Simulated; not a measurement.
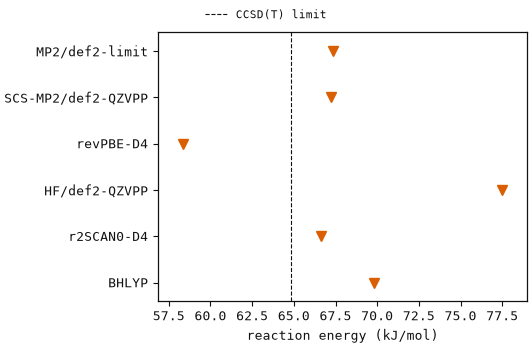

Electronic reaction energy of TiH₃O₃Br ([OH][Ti]([OH])([OH])[Br]) + H₂S (S) → TiH₄SO₃ ([OH][Ti]([OH])([OH])[SH]) + HBr (Br) (SMILES in brackets) at several levels (functionals in def2-TZVPP unless a basis is named), isolated molecules at PBE0-D4 triple-zeta geometries, minima by their frequencies, no zero-point or thermal terms. The line is frozen-core CCSD(T) at the basis limit (MP2 extrapolated from triple and quadruple zeta, plus CCSD(T) less MP2 in a smaller set). No dispersion term is added to BHLYP. The distance of SCS-MP2/def2-QZVPP to the limit includes basis error.

**What do zero-point energy and temperature add?**

Zero-point change −2.6 kJ/mol; at 298.15 K and 1 bar the CCSD(T) limit plus thermal terms gives an enthalpy of reaction of 62.4 and a free energy of 64.5 kJ/mol (harmonic PBE0-D4 modes, ideal gas).

**Give the values.**

```csv
level,kJ/mol,less CCSD(T) limit
MP2/def2-limit,67.3,2.5
SCS-MP2/def2-QZVPP,67.2,2.4
revPBE-D4,58.4,−6.4
HF/def2-QZVPP,77.5,12.7
r2SCAN0-D4,66.6,1.8
BHLYP,69.8,5.0
CCSD(T) limit,64.8,0.0
```

Known limits of this run: no scalar relativity up to krypton; outer-core shells are correlated without core-valence functions, which makes the correlated values less sure.
